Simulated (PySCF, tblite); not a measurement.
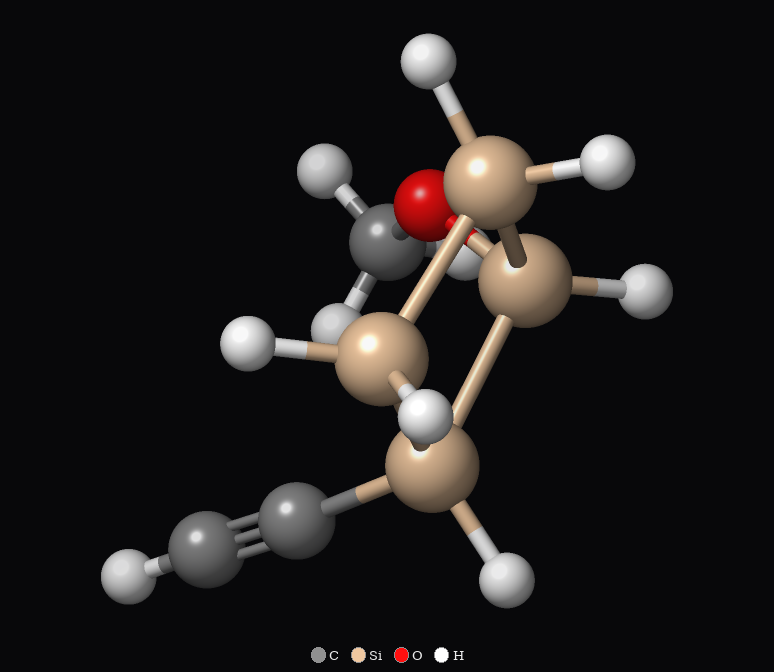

Rendered structure (ball-and-stick style). Double and triple bonds are drawn as two and three sticks.

The computed structure is the end point of a GFN2-xTB optimisation. A GFN2-xTB frequency run at this geometry shows a minimum.

Question: Count the atoms of each element.

Answer: C₃H₁₀OSi₄, 18 atoms: 3 carbon, 10 hydrogen, 1 oxygen and 4 silicon.

Question: Does it have rings?

Answer: Independent rings (smallest set): 1 of 4 members.

Question: How many bonds of each kind are drawn?

Answer: 6 Si–H, 4 Si–Si, 4 C–H, 1 C–C, 1 C–Si, 1 O–Si, 1 C–O.

The parts below concern this one geometry. Atoms keep their numbers from picture to picture.

## Geometry

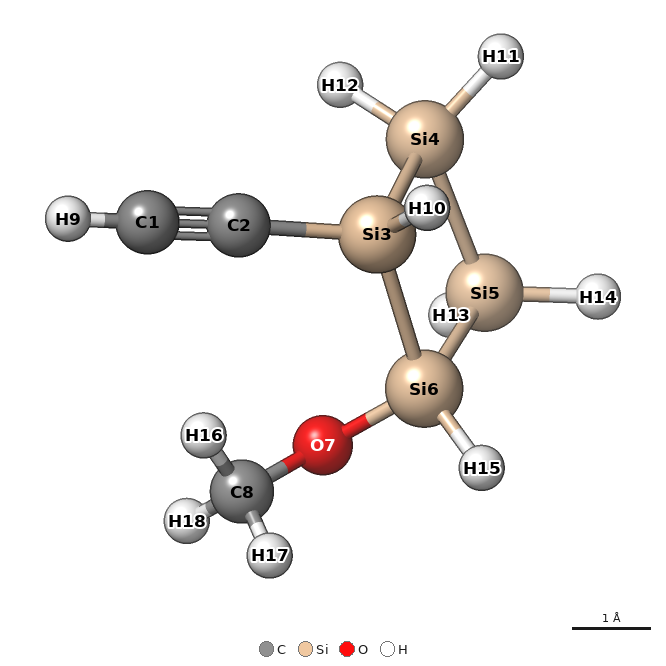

A GFN2-xTB frequency run at this geometry shows a minimum.

Which atoms are bonded, and how long are the bonds? Leave out bonds to hydrogen.

```csv
bond,length (Å),order
C1–C2,1.204,triple
C2–Si3,1.855,single
Si3–Si4,2.374,single
Si3–Si6,2.374,single
Si4–Si5,2.362,single
Si5–Si6,2.338,single
Si6–O7,1.637,single
O7–C8,1.390,single
```

## NMR shielding

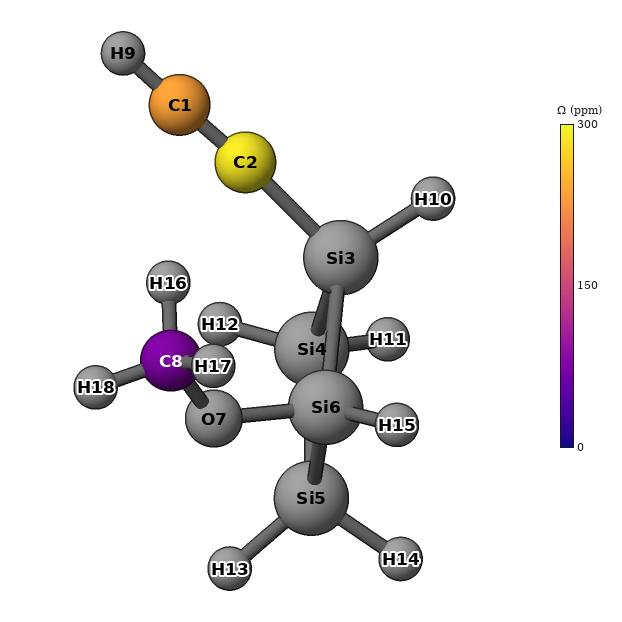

The C atoms are coloured by the span of their shielding tensor. A GFN2-xTB frequency run at this geometry shows a minimum. Level of theory: GIAO PBE0/pcSseg-1 NMR shielding, non-relativistic, gas phase (PySCF 2.14.0). Principal shieldings σ11 ≤ σ22 ≤ σ33, span Ω = σ33 − σ11, skew κ = 3(σiso − σ22)/Ω.

Question: Which C atom has the most anisotropic shielding?

Answer: C2, with a span of 287 ppm.

Give the shielding tensors of the C atoms.

```csv
atom,σ11,σ22,σ33,σiso,Ω,κ
C1,−3.1,−0.5,233.4,76.6,236.4,0.98
C2,3.4,10.3,290.6,101.4,287.2,0.95
C8,104.8,107.8,184.1,132.2,79.3,0.93
```

Shieldings and span in ppm.

## Ring current

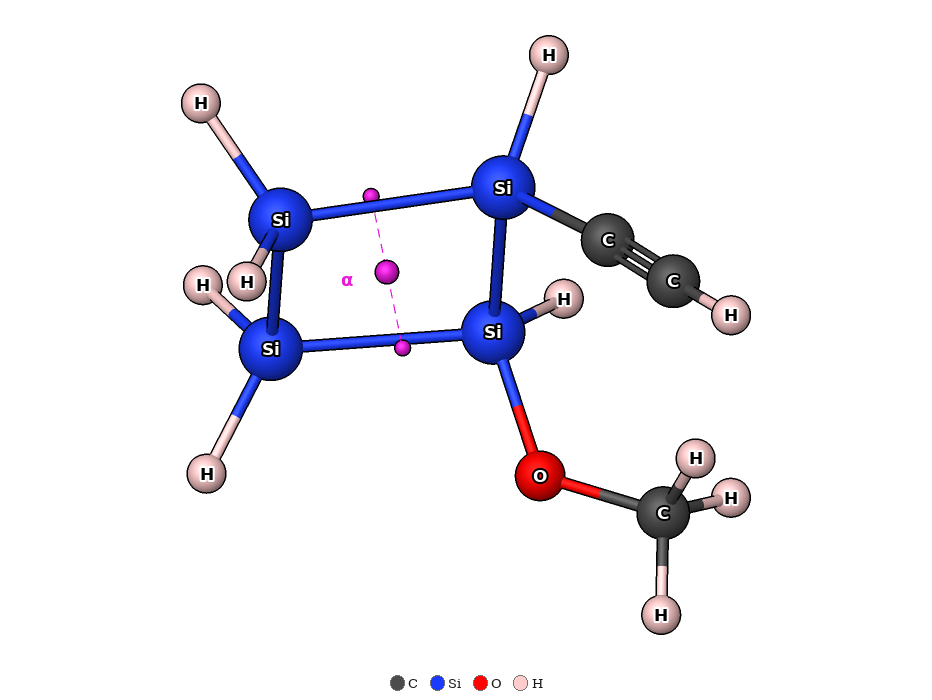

The small points mark where nucleus-independent chemical shifts (NICS) were computed: at the centre of each lettered ring and 1 Å above and below it. A GFN2-xTB frequency run at this geometry shows a minimum. Properties computed with GIAO PBE0/pcSseg-1 NMR shielding, non-relativistic, gas phase (PySCF 2.14.0).

Give NICS(0), NICS(1) and the out-of-plane component NICS(1)zz for each ring (means of the two sides).

| ring | members | NICS(0) | NICS(1) | NICS(1)zz |
| --- | --- | --- | --- | --- |
| α | Si4 | 3.3 | −0.3 | 5.7 |

Values in ppm.

## Dipole moment

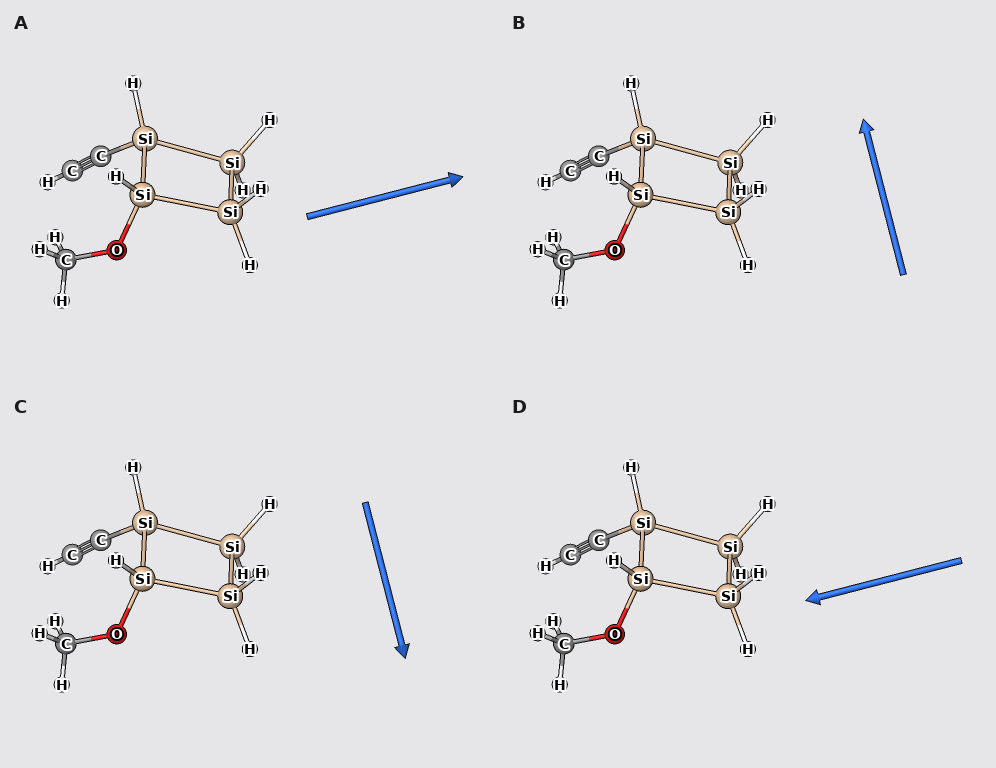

The same molecule four times, each with an arrow. A GFN2-xTB frequency run at this geometry shows a minimum. Level of theory: PBE0/pcSseg-1, gas phase (PySCF 2.14.0).

Question: Which arrow points along the dipole moment, from the negative to the positive end?

Answer: D. The dipole moment is 1.20 D.

The geometry is semi-empirical. Around Si such bond lengths and angles can be off by a tenth of an ångström or more and by several degrees, and values that hang on the shape move with them.

Wall times with 18 atoms in the input: PBE0/pcSseg-1 NMR shielding in PySCF, 2 min, on one thread of Intel Xeon at 2.5 GHz. Time covers all that its run computed. The hosts were shared with other jobs.
